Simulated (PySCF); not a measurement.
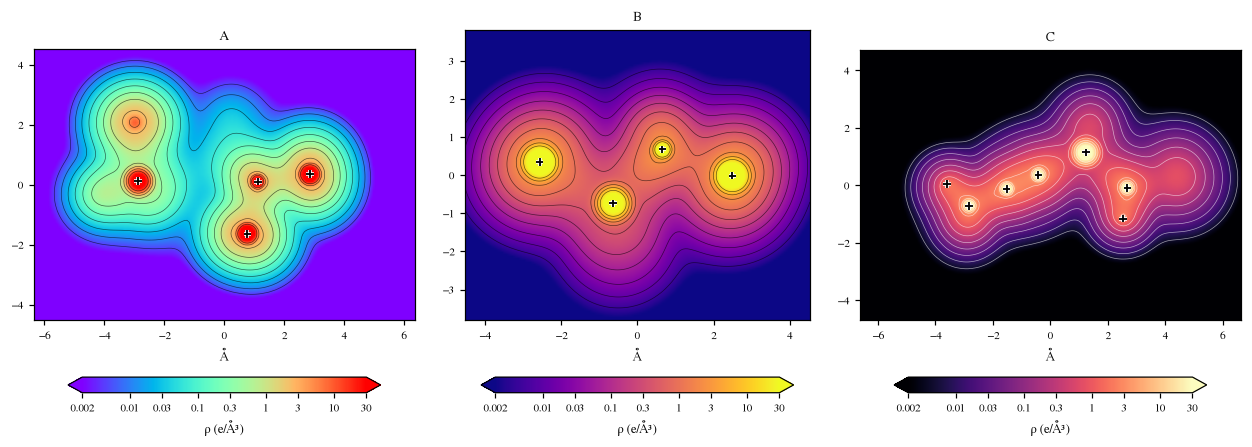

The total electron density of 3 systems, each on a plane through atoms (crosses mark nuclei in the plane).

The calculation used PySCF, CAM-B3LYP/def2-SVPD, SCF density, gas phase.

System 1: CH₂Br₂Cl₂Si, the plane of atoms Si2, C5 and Br6. Geometry: GFN2-xTB.

```csv
atom,x (Å),y (Å),z (Å)
Cl,1.1993,0.9567,1.9201
Si,0.8711,0.2594,0.0691
Cl,1.2874,1.6170,-1.3465
Br,2.0847,-1.5648,-0.2659
C,-0.9243,-0.3788,-0.1040
Br,-2.2351,1.0527,0.1608
H,-1.1556,-1.1436,0.6354
H,-1.1184,-0.7892,-1.0934
```

System 2: CH₅Cl₄PSi₂ (SMILES Cl[SiH2]P[SiH2]C(Cl)(Cl)Cl), the plane of atoms Cl6, C5 and Cl8. Geometry: GFN2-xTB.

```xyz
13

Cl    2.2504   -1.2851    1.4839
Si    2.0016    0.5898    0.7981
P     0.9420    0.6692   -1.1923
Si   -0.7440   -0.7600   -1.0274
C    -1.9158    0.1258    0.2459
Cl   -1.7590    1.8834    0.0827
Cl   -1.4559   -0.3264    1.9010
Cl   -3.6031   -0.3302   -0.0121
H     3.3197    1.1750    0.5589
H     1.2381    1.3665    1.7662
H     1.7852   -0.2203   -1.8349
H    -1.4669   -0.7747   -2.2978
H    -0.5968   -2.1126   -0.4899
```

System 3: C₅H₇BrSi, the plane of atoms Si4, C6 and H14. Geometry: GFN2-xTB.

```xyz
14

C     3.3531   -0.2351   -0.1306
C     1.9446   -0.0643    0.1308
C     0.7634    0.0722    0.3349
Si   -1.0151    0.2891    0.6996
C    -2.2423   -0.7582   -0.2821
C    -2.0837    0.6621   -0.8255
Br   -3.6571    1.8100   -0.7198
H     3.9065   -0.2411    0.8083
H     3.5229   -1.1791   -0.6481
H     3.7196    0.5813   -0.7527
H    -1.4275    0.8464    1.9719
H    -1.9140   -1.5463   -0.9477
H    -3.2045   -0.9916    0.1539
H    -1.6664    0.7542   -1.8201
```

**Match each panel to its system.**

Panel A is system 2, CH₅Cl₄PSi₂: the plane holds Si, C and Cl. C–Cl (1.77 Å): the density is about 1.4 e/Å³ at the midpoint. Panel B is system 1, CH₂Br₂Cl₂Si: the plane holds Si, Br and C. C–Si (1.91 Å): the density is about 0.95 e/Å³ at the midpoint. Panel C is system 3, C₅H₇BrSi: the plane holds C, Si and H. C–C (1.21 Å): ρ is about 2.7 e/Å³ halfway.

Timing: 3 timed runs behind this (TDDFT CAM-B3LYP/def2-SVPD; inputs of 8 to 14 atoms) took 96 s to 2.7 min of wall time each, on one thread of Arm Neoverse N1. The hosts were shared with other jobs, which can slow a run.
